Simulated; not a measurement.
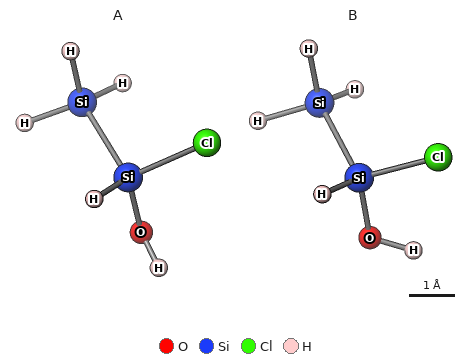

Two geometries of Si₂H₅OCl (coarse preliminary run), drawn at one scale. One is the start of a relaxation, the other its converged end. Style: ball-and-stick. Shown from a free direction.

Computed with RKS PBE-D4/def2-SVP. (force threshold 0.03 eV/Å; at most 200 steps)

Which one is relaxed?

Answer. Structure A is the relaxed one. The start comes from a force field. After 10 accepted moves (11 points after the start) the energy has fallen by 0.382 eV. The largest force component goes from 2.8 to 0.029 eV/Å. The line search rejected the trial step at point 9 of the run, counted from 0. The largest move after the best rigid fit is that of an H atom, 0.63 Å. By element the largest moves are H 0.63 Å, Cl 0.34 Å, O 0.27 Å, Si 0.10 Å. Near-neighbour distances that change, for instance: Cl–Si 1.974 → 2.098 Å, H–O 1.029 → 0.974 Å, Si–Si 2.290 → 2.343 Å, H–Si 1.552 → 1.505 Å. Among the angles between lasting bonds that change: O–Si–Cl 104.4° → 111.1°, O–Si–Si 111.1° → 106.7°, Si–Si–Cl 111.6° → 107.2°. Among other motions, groups turn about O–Si by about 65°.

Cost: a run of the calculation behind this (9 atoms in its input) needed 22 s of wall time on 2 threads (processor not recorded). The program was a development build.
